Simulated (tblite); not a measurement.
```xyz
17
charge 0, multiplicity 1
Si    2.6767    1.0932   -0.3274
Si    1.6824   -0.8099    0.5387
Si   -0.2292   -1.5356   -0.5822
Si   -2.2809   -0.7100    0.1098
C    -2.1716    1.2030    0.1866
Cl   -0.8616    1.6699    1.3094
H     3.4559    0.7825   -1.5307
H     3.5949    1.7550    0.6009
H     1.6885    2.0945   -0.7318
H     1.3644   -0.6442    1.9656
H     2.6605   -1.9148    0.5471
H    -0.0831   -1.2247   -2.0183
H    -0.3518   -3.0031   -0.5772
H    -3.4519   -0.9461   -0.7492
H    -2.6897   -1.1185    1.4584
H    -3.0794    1.6665    0.5636
H    -1.9310    1.6544   -0.7731
```

Work out the structure from the coordinates.

It has 17 atoms: 1 carbon, 11 hydrogen, 1 chlorine and 4 silicon (CH11ClSi4). SMILES: `[SiH3][SiH2][SiH2][SiH2]CCl`. It has no ring. Among its groups: C–Cl bond, Si–H bond. This geometry has C1 symmetry. Coordination: 4 Si tetrahedral; 1 C tetrahedral.

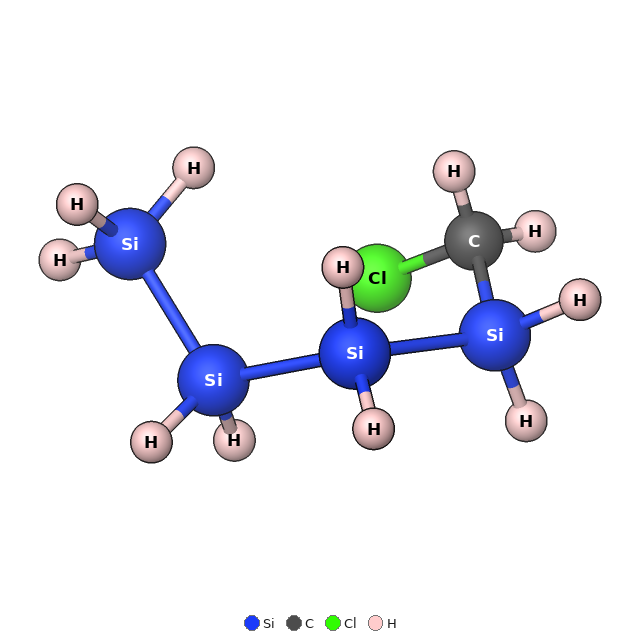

(Drawn from a calculation with tblite.)

The GFN2-xTB harmonic vibrations run behind this (17 atoms in its input) took 1.6 s on one thread of Arm Neoverse N1, with a peak memory of 0.18 GiB. The host was shared with other jobs.
